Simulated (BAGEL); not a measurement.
# BH2O (SMILES B[O]): ROHF/def2-TZVPPD (density fitting with qzvpp-jkfit)

Aim: the energy change on altering one bond length of BH2O at ROHF/def2-TZVPPD (density fitting with qzvpp-jkfit), from 2 runs. 

The calculation is run with BAGEL 1.2.2.

20 further runs of the same task are left out: 2 that didn't finish, 18 set aside as unsound or not needed.

### 1 The structure to begin with

The species is BH2O (4 atoms), meant as a doublet with charge 0. SMILES: `B[O]`. The coordinates come from a PBE0-D4/def2-TZVP relaxation.

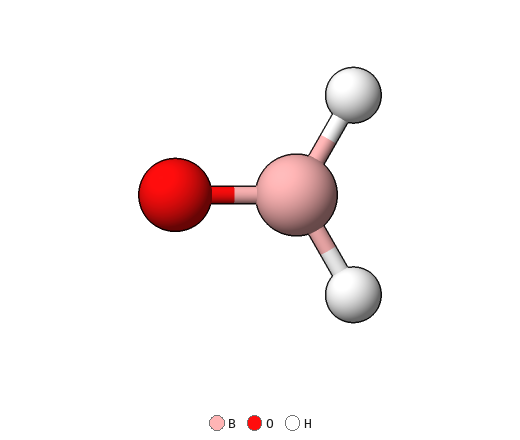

The structure, seen from a chosen angle (boron pink, oxygen red, hydrogen white).

### 2 A single-point energy at ROHF/def2-TZVPPD (density fitting with qzvpp-jkfit)

Input file hf.json:

```json
{ "bagel": [

{
  "title": "molecule",
  "basis": "def2-tzvppd.json",
  "df_basis": "qzvpp-jkfit",
  "angstrom": "true",
  "geometry": [
    { "atom": "B", "xyz": [   -0.001100,   -0.010300,   -0.015100 ] },
    { "atom": "O", "xyz": [    1.025300,   -0.340800,    0.676900 ] },
    { "atom": "H", "xyz": [   -1.052600,   -0.587700,    0.151600 ] },
    { "atom": "H", "xyz": [    0.083900,    0.878500,   -0.833600 ] }
  ]
},
{
  "title": "rohf",
  "charge": 0,
  "nopen": 1
},
{
  "title": "print",
  "file": "orbitals.molden",
  "orbitals": "true"
}

]}
```

The basis set def2-TZVPPD is read from a file made from the Basis Set Exchange's data (not shown).

On the command line:

```console
$ BAGEL_NUM_THREADS=1 BAGEL hf.json > hf.out
```

Log:

```text
* using 1 threads per process

  ===============================================================
  ===============================================================

  *** Geometry ***

  { "atom" : "B", "xyz" : [     -0.002079,     -0.019464,     -0.028535 ] },
  { "atom" : "O", "xyz" : [      1.937536,     -0.644019,      1.279156 ] },
  { "atom" : "H", "xyz" : [     -1.989126,     -1.110592,      0.286482 ] },
  { "atom" : "H", "xyz" : [      0.158548,      1.660124,     -1.575276 ] },

  Number of auxiliary basis functions:      188

  Since a DF basis is specified, we compute 2- and 3-index integrals:
    o Being stored without compression. Storage requirement is 0.019 GB

  Number of basis functions:      111
  Number of electrons      :       15

    * METHOD: MOLECULE                             0.05

  *** Open-shell HF ***

  === Nuclear Repulsion ===
    25.0661859151

      * DIIS with orbital gradients will be used.

  === ROHF iteration (def2-tzvppd.json) ===
      0       -100.24165159          0.07089188           0.02
      1       -100.13787674          0.09279830           0.03
      2       -100.16838142          0.07877902           0.03
      3       -100.69631019          0.00972545           0.03
      4       -100.71454888          0.00562315           0.03
      5       -100.72669116          0.00409629           0.03
      6       -100.73306062          0.00241668           0.03
      7       -100.73720207          0.00102425           0.03
      8       -100.73669972          0.00019821           0.03
      9       -100.73689292          0.00004778           0.03
     10       -100.73695997          0.00002022           0.03
     11       -100.73694069          0.00000478           0.03
     12       -100.73694387          0.00000074           0.02
     13       -100.73694490          0.00000016           0.03
     14       -100.73694511          0.00000005           0.03
     15       -100.73694508          0.00000003           0.03
     16       -100.73694506          0.00000001           0.03
     17       -100.73694507          0.00000001           0.03
     18       -100.73694507          0.00000001           0.03
    * SCF iteration converged.

    * S^2 (ROHF) is 0.7500

    * Permanent dipole moment:
           (    0.293770,    -0.094508,     0.197977) a.u.

    * METHOD: ROHF                                 0.58

    * METHOD: PRINT                                0.01

  ===============================================================
```

It took 0.92 s on 1 thread of Intel Xeon 6975P-C (Granite Rapids), shared host; peak memory 0.078 GiB.

### 3 The distorted shape at the same level

Input file hf.json:

```json
{ "bagel": [

{
  "title": "molecule",
  "basis": "def2-tzvppd.json",
  "df_basis": "qzvpp-jkfit",
  "angstrom": "true",
  "geometry": [
    { "atom": "B", "xyz": [       0.524656,       0.278404,      -0.098451 ] },
    { "atom": "O", "xyz": [       1.551056,      -0.052096,       0.593549 ] },
    { "atom": "H", "xyz": [      -1.052600,      -0.587700,       0.151600 ] },
    { "atom": "H", "xyz": [       0.609656,       1.167204,      -0.916951 ] }
  ]
},

{
  "title": "rohf",
  "nopen": 1
},

{
  "title": "print",
  "file": "orbitals.molden",
  "orbitals": "true"
}

]}
```

The basis set def2-TZVPPD is read from a file made from the Basis Set Exchange's data (not shown).

On the command line:

```console
$ BAGEL_NUM_THREADS=1 BAGEL hf.json > hf.out
```

Log:

```text
* using 1 threads per process

  ===============================================================
  ===============================================================

  *** Geometry ***

  { "atom" : "B", "xyz" : [      0.991456,      0.526107,     -0.186045 ] },
  { "atom" : "O", "xyz" : [      2.931071,     -0.098447,      1.121645 ] },
  { "atom" : "H", "xyz" : [     -1.989126,     -1.110592,      0.286482 ] },
  { "atom" : "H", "xyz" : [      1.152083,      2.205696,     -1.732786 ] },

  Number of auxiliary basis functions:      188

  Since a DF basis is specified, we compute 2- and 3-index integrals:
    o Being stored without compression. Storage requirement is 0.019 GB

  Number of basis functions:      111
  Number of electrons      :       15

    * METHOD: MOLECULE                             0.05

  *** Open-shell HF ***

  === Nuclear Repulsion ===
    23.8950638882

      * DIIS with orbital gradients will be used.

  === ROHF iteration (def2-tzvppd.json) ===
      0       -100.17195884          0.07134563           0.02
      1        -99.86675041          0.10535472           0.03
      2        -99.90034712          0.09205178           0.03
      3       -100.63990430          0.00569229           0.03
      4       -100.63968080          0.00159194           0.03
      5       -100.64027124          0.00062758           0.03
      6       -100.64047068          0.00037135           0.03
      7       -100.64058408          0.00035425           0.03
      8       -100.64070495          0.00036133           0.03
      9       -100.64075449          0.00031707           0.03
     10       -100.64067404          0.00017843           0.03
     11       -100.64049836          0.00009317           0.03
     12       -100.64033041          0.00003775           0.02
     13       -100.64033785          0.00001710           0.03
     14       -100.64032642          0.00001009           0.04
     15       -100.64033288          0.00000384           0.04
     16       -100.64033189          0.00000144           0.03
     17       -100.64033244          0.00000105           0.03
     18       -100.64033232          0.00000103           0.03
     19       -100.64033234          0.00000103           0.03
     20       -100.64033229          0.00000099           0.03
     21       -100.64033241          0.00000107           0.03
     22       -100.64033158          0.00000063           0.03
     23       -100.64033210          0.00000042           0.03
     24       -100.64033214          0.00000016           0.03
     25       -100.64033232          0.00000007           0.03
     26       -100.64033232          0.00000002           0.04
     27       -100.64033231          0.00000001           0.03
    * SCF iteration converged.

    * S^2 (ROHF) is 0.7500

    * Permanent dipole moment:
           (    0.985590,    -0.212213,     0.563972) a.u.

    * METHOD: ROHF                                 0.83

    * METHOD: PRINT                                0.01

  ===============================================================
```

Wall time 1.2 s (1 thread of Intel Xeon 6975P-C (Granite Rapids), shared host); peak memory 0.078 GiB.

### 4 Outcome

At ROHF/def2-TZVPPD (density fitting with qzvpp-jkfit):

| quantity | value |
| --- | --- |
| first shape: total energy | -100.73695 Eh |
| first shape: dipole moment | 0.93 D |
| first shape: ⟨S²⟩ | 0.750 |
| distorted shape: total energy | -100.64033 Eh |
| distorted shape: dipole moment | 2.94 D |
| distorted shape: ⟨S²⟩ | 0.750 |
| energy change with the B1–H3 bond stretched from 1.211 to 1.817 Å | 2.629 eV |

What this shows: With the B1–H3 bond stretched from 1.211 to 1.817 Å the energy rises by 2.63 eV (61 kcal/mol). The first shape isn't relaxed at this level, so the change isn't measured from a minimum.
